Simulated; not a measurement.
System: NbSiO4.

```xyz
24
Lattice="6.0461 0.0000 0.0000 0.0000 5.7294 0.0000 0.0000 0.0000 8.2500" Properties=species:S:1:pos:R:3 pbc="T T T"
Nb    1.4033    0.0000    0.0101
Nb    1.4033    2.8647    4.1351
Nb    4.6427    0.0000    0.0101
Nb    4.6427    2.8647    4.1351
Si    0.0000    2.8647    1.2449
Si    0.0000    0.0000    5.3700
Si    3.0230    0.0000    2.9323
Si    3.0230    2.8647    7.0573
O     4.7312    2.8647    2.1840
O     4.7312    0.0000    6.3090
O     1.3148    2.8647    2.1840
O     1.3148    0.0000    6.3090
O     0.0000    1.5396    0.2548
O     0.0000    4.4043    4.3798
O     0.0000    4.1898    0.2548
O     0.0000    1.3251    4.3798
O     4.3204    0.0000    1.9266
O     4.3204    2.8647    6.0517
O     1.7256    0.0000    1.9266
O     1.7256    2.8647    6.0517
O     3.0230    4.3309    3.8485
O     3.0230    1.4662    7.9735
O     3.0230    1.3985    3.8485
O     3.0230    4.2632    7.9735
```

Space group Amm2; a generated structure, not necessarily the stable one.

These are results of DFT PBE, scalar-relativistic, plane waves, PAW, not measurements.

**Predict the valence pseudo-density and electron localisation function between the atoms.**

Si–O (1.62 Å): ρ is about 1.3 e/Å³ halfway; the ELF peaks at about 0.85 between the atoms, as expected for a short, strongly polar bond.
Nb–O (1.94 Å): ρ at the midpoint is about 0.96 e/Å³; the ELF peaks at about 0.80 in the valence shell of O, 0.6 Å from its nucleus, and drops to about 0.25 between the two atoms; no shared electron pair shows on this line.
Nb–Nb (2.81 Å): the density is about 0.42 e/Å³ at the midpoint; the ELF reaches about 0.55 near the midpoint.

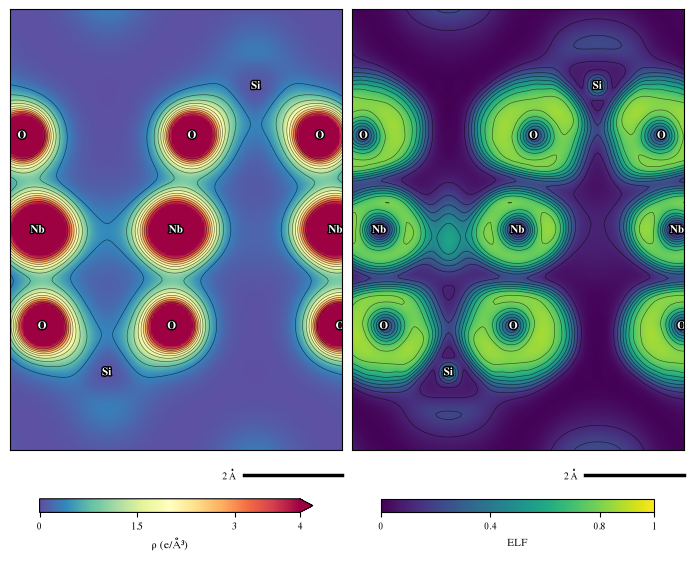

Computed valence pseudo-density and electron localisation function on the (010) plane of the conventional cell, in this order. 

The density is the valence pseudo-density of a PAW calculation; it isn't the true density close to the nuclei.

Timing: the PBE single point behind this (12 atoms in its input) took 9.3 min of wall time on one thread of AMD EPYC (Zen 3), with a peak memory of 1.4 GiB. The command was `dft run input.yaml --threads 1 --pin off --max-ram 2560MiB --backend cpu --events-out ev --progress --plain --runs-dir out`. The host was shared, and the program was a development build.
